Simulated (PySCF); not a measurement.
**Frequency calculation of BH3F (charge −1)**

The run: frequency calculation of BH3F, charge −1. Method and program: revPBE/ma-def2-SVP, RKS, dispersion D4 (PySCF 2.14.0).

The geometry was optimised with revPBE/ma-def2-SVP symmetrised.

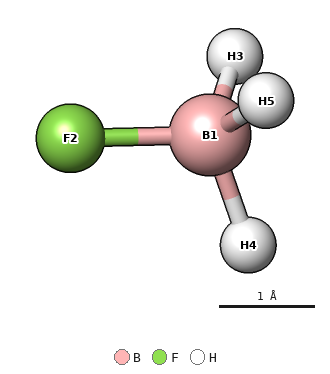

Figure 1. The structure (ball-and-stick view, seen at a tilt; atoms are numbered from 1 in the order of the input).

The input (input.py)
```python
# [BH3-]F
import numpy
from pyscf import gto, dft, symm
from pyscf.hessian import thermo

mol = gto.M(
    atom='mol.xyz',
    verbose=3,
    charge=-1,
    basis='ma-def2-svp',
    max_memory=1860,
)

myscf = dft.RKS(mol)
myscf.xc = 'revpbe'
myscf = myscf.density_fit(auxbasis='cc-pvtz-jkfit')
myscf.disp = 'd4'
myscf.kernel()

e_final = myscf.e_tot
print('Final energy', e_final)
hess = myscf.Hessian().kernel()
modes = thermo.harmonic_analysis(mol, hess)
print('frequencies (1/cm)', numpy.round(modes['freq_wavenumber'], 1))
symm.geom.TOLERANCE = 1e-3  # for the symmetry number
th = thermo.thermo(myscf, modes['freq_au'], 298.15, 101325)
thermo.dump_thermo(mol, th)
```

File mol.xyz
```
5

B     -0.473715     0.473884    -0.474169
F      0.383877    -0.384012     0.384246
H     -1.541371     0.768156     0.153127
H     -0.767450    -0.154044    -1.541632
H      0.154202     1.541239    -0.768205
```

Machine: 1 thread of Arm Neoverse V2, 112 GiB of memory available, shared host.

Launched with:
```bash
OMP_NUM_THREADS=1 python input.py
```

Log
```
converged SCF energy = -126.426960900378
Final energy -126.42696090037849

WARN: DFTD4 does not support analytical Hessian, using finite difference.

WARN: Mole.unit (angstrom) is changed to Bohr

frequencies (1/cm) [ 795.9  911.3  911.3 1107.8 1107.9 1150.8 2153.2 2153.3 2181.1]
temperature 298.1500 [K]
pressure 101325.00 [Pa]
Rotational constants [GHz] 116.01527 22.40974 22.40965
Symmetry number 3
Zero-point energy (ZPE) 0.02841 [Eh]   74603.543 [J/mol]
                           tot       elec      trans        rot        vib
Entropy [J/mol/K]       226.425      0.000    152.290     71.412      2.724
Cv [J/mol/K]             35.119      0.000     12.472     12.472     10.176
Cp [J/mol/K]             43.434      0.000     20.786     12.472     10.176
Internal energy [J/mol]                      3718.434   3718.434  75266.922
Internal energy [Eh]   -126.39546  -126.42696
Enthalpy [J/mol]                             6197.391   3718.434  75266.922
Enthalpy [Eh]          -126.39452
Gibbs free energy [J/mol]                  -39207.777 -17572.975  74454.806
Gibbs free energy [Eh] -126.42023
```

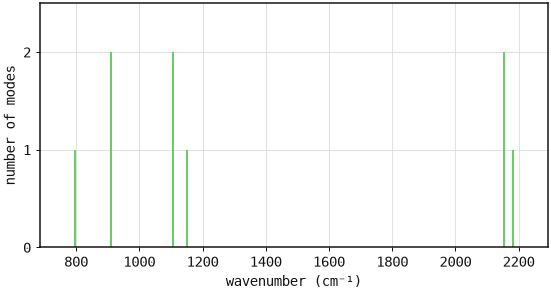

Figure 2. Harmonic vibrational wavenumbers from the force constants; neighbouring modes closer than 6 cm⁻¹ are counted in one stick. 9 modes from 796 to 2181 cm⁻¹, none imaginary.

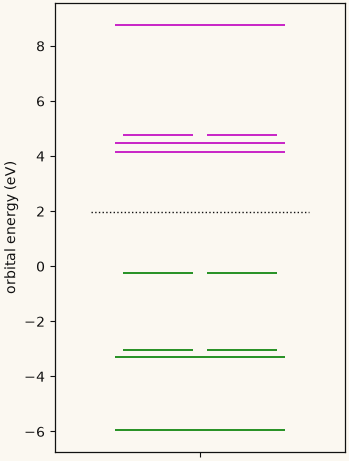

Figure 3. Orbital energies near the frontier; the dotted line parts filled from empty levels, and levels within 0.02 eV of each other stand side by side. Highest filled −0.23 eV, lowest empty 4.14 eV, 4.37 eV apart.

Summary

- outcome: converged
- total energy: −126.426961 hartree
- dispersion energy: −0.007275 hartree
- basis functions: 42
- HOMO: −0.23 eV
- LUMO: 4.14 eV
- zero-point energy: 0.028415 hartree
- wavenumbers, lowest and highest: 796 and 2181 cm⁻¹
- wall time: 12 s
- peak memory: 0.55 GiB

Notes

The record of the run, not the program, notes: dipole of an ion depends on the origin.
